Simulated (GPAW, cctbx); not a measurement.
# Convergence of structure factors with the k-point mesh: Nb₃Si

Nb₃Si, cubic, space group Pm3̄m (No. 221), with a = 4.064 Å. Three structure factors of the conventional cell, by PBE in GPAW, with meshes from 2 × 2 × 2 to 6 × 6 × 6 at a cutoff of 450 eV. The cell and the atoms were relaxed with PBE first.

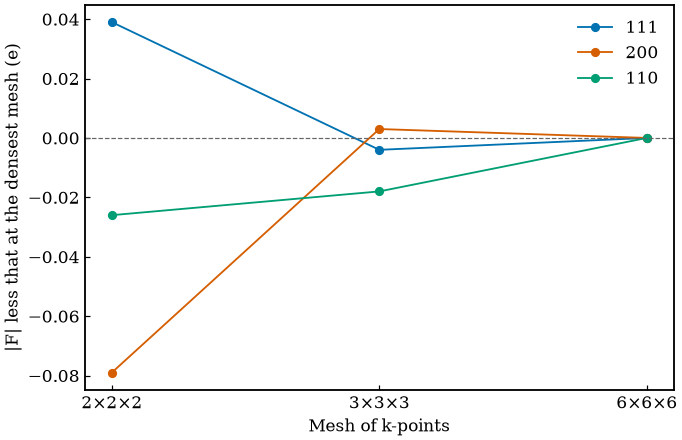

At 2 × 2 × 2 the worst of the three is off by 0.079 e from the last run. From 3 × 3 × 3 on, all three stay within 0.02 e of it. Bonding changes these structure factors by 0.66, 0.66 and 0.27 e.

Values given without a source come from calculations.

What the underlying runs cost (Nb3Si), on shared hosts:

| program | run | level | atoms | k-mesh | cutoff | hardware | runs | wall time |
| --- | --- | --- | --- | --- | --- | --- | --- | --- |
| GPAW | SCF and density | PBE | 4 | 6×6×6 | 450 eV | 4 MPI ranks of Arm Neoverse N1 | 1 | 12 s |
| cctbx | structure factors | – | – | – | – | 1 thread of Arm Neoverse N1 | 3 | 0.42 to 0.45 s each |
| GPAW | SCF and density | PBE | 4 | 2×2×2 | 450 eV | 4 MPI ranks of Arm Neoverse N1 | 1 | 9.5 s |
| GPAW | SCF and density | PBE | 4 | 3×3×3 | 450 eV | 4 MPI ranks of Arm Neoverse N1 | 1 | 9.2 s |

Each time is that of one step. Some steps read the files of earlier runs, which need not all be listed here.
